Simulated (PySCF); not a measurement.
## Excited-state calculation of C3H3NO

The run: excited-state calculation of C3H3NO (isoxazole), SMILES c1cnoc1. Method and program: TDDFT (BP86)/cc-pVDZ, RKS (PySCF 2.14.0).

The geometry comes from this level: GFN2-xTB.

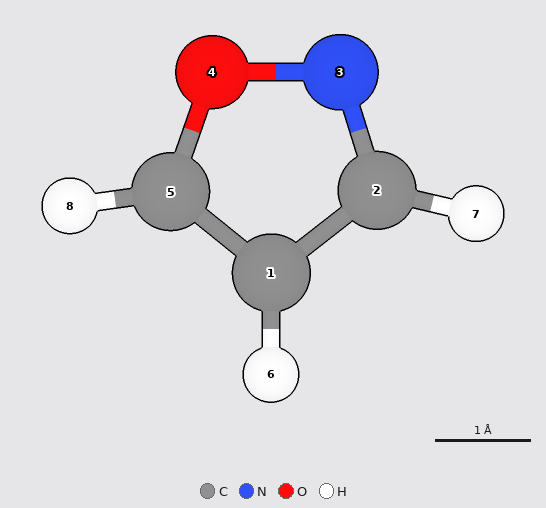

Fig. 1: The input geometry (ball-and-stick view, seen on its broad side; atoms are numbered from 1 in the order of the input).

### The input (calc.py)
```python
from pyscf import gto, dft, tdscf

mol = gto.M(
    atom=[
    ('C', (-0.444580, 0.323190, 0.550800)),
    ('C', (0.933090, 0.005650, 0.570880)),
    ('N', (1.301380, -0.528560, -0.558790)),
    ('O', (0.209640, -0.583860, -1.349440)),
    ('C', (-0.834460, -0.077180, -0.692240)),
    ('H', (-1.032880, 0.768220, 1.324300)),
    ('H', (1.643190, 0.150390, 1.359280)),
    ('H', (-1.775370, -0.057850, -1.204790)),
],
    charge=0,
    spin=0,
    verbose=3,
    basis='cc-pvdz',
    max_memory=1860,
)

mf = dft.RKS(mol, xc='bp86')
mf.conv_tol = 1e-10
mf.grids.level = 4
mf.kernel()
if not mf.converged:
    mf = mf.newton().run(mf.mo_coeff, mf.mo_occ)

energy = mf.e_tot
print('E = %.10f Eh' % energy)

td = mf.TDDFT()
td.nstates = 3
td.kernel()
td.analyze()
roots = td.e * 27.211386
osc = td.oscillator_strength()
print('state   eV      nm      f')
for i, (w, f) in enumerate(zip(roots, osc), 1):
    print('%3d %9.4f %8.1f %9.5f' % (i, w, 1239.842 / w, f))
```

Launched with:
```bash
OMP_NUM_THREADS=1 python calc.py
```

### Output
```
converged SCF energy = -246.057691460297
E = -246.0576914603 Eh
Excitation energies (eV)
[6.04949361 6.64222777 7.04000502]

** Singlet excitation energies and oscillator strengths **
state   eV      nm      f
  1    6.0495    204.9   0.00444
  2    6.6422    186.7   0.06412
  3    7.0400    176.1   0.04635
```

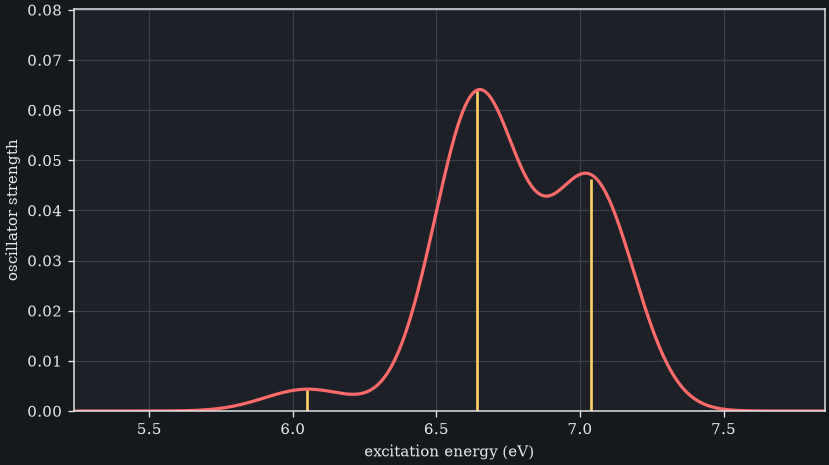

Fig. 2: Computed excitations as sticks (degenerate states added up, dark ones marked on the axis), with a Gaussian envelope of 0.35 eV full width at half maximum, scaled to the tallest. Of the 3 states the lowest lies at 6.05 eV (f = 0.004); the strongest line is at 6.64 eV, or 187 nm (f = 0.064).

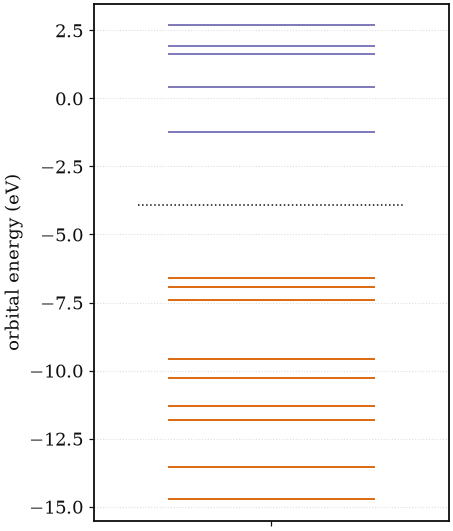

Fig. 3: Orbital energies near the frontier; the dotted line parts filled from empty levels, and levels within 0.02 eV of each other stand side by side. Highest filled −6.58 eV, lowest empty −1.25 eV, 5.33 eV apart.

### Key numbers

- outcome: converged
- total energy: −246.057691 hartree
- basis functions: 85
- HOMO: −6.58 eV
- LUMO: −1.25 eV
- dipole moment: 2.56 D
- lowest excitation: 6.05 eV
- hardware: 1 thread of Intel Xeon @ 2.70GHz, 189 GiB of memory available, shared host
- wall time: 78 s
- peak memory: 0.61 GiB
